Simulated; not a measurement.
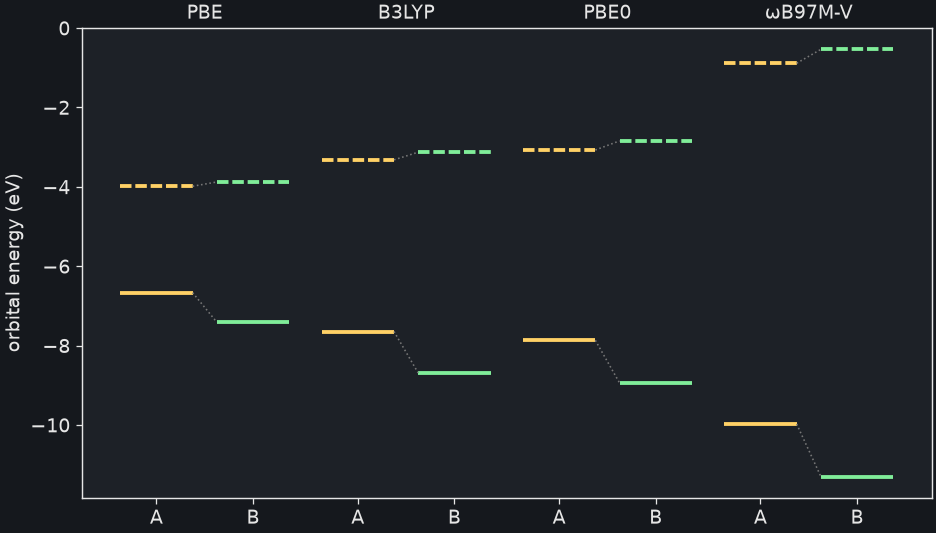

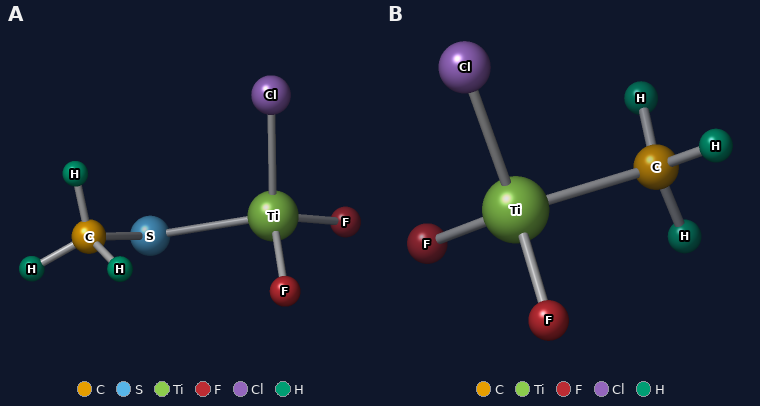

One change: A, CH₃ClF₂STi (SMILES C[S][Ti]([F])([F])[Cl]), becomes B, CH₃ClF₂Ti (SMILES [CH3][Ti]([F])([F])[Cl]). CH₃S (bound through S) on Ti is replaced by CH₃. HOMO (solid) and LUMO (dashed) computed in def2-TZVPP at PBE0-D4/def2-TZVP geometries, both minima by their frequencies, gas phase.

Q: What does the change do to HOMO and LUMO?

A: PBE: the HOMO falls by 0.74 eV, the LUMO rises by 0.11 eV, and the separation goes from 2.68 to 3.53 eV. B3LYP: the HOMO falls by 1.04 eV, the LUMO rises by 0.19 eV, and the separation goes from 4.32 to 5.56 eV. PBE0: the HOMO falls by 1.07 eV, the LUMO rises by 0.23 eV, and the separation goes from 4.79 to 6.09 eV. ωB97M-V: the HOMO falls by 1.32 eV, the LUMO rises by 0.35 eV, and the separation goes from 9.09 to 10.76 eV.

Q: Do the functionals agree on the effect?

A: They agree on the direction for both levels; the HOMO shift lies between −1.32 and −0.74 eV and the LUMO shift between 0.11 and 0.35 eV, while the separations themselves differ by up to 7.2 eV between functionals.

Known limits of this run: one conformer of each flexible molecule.
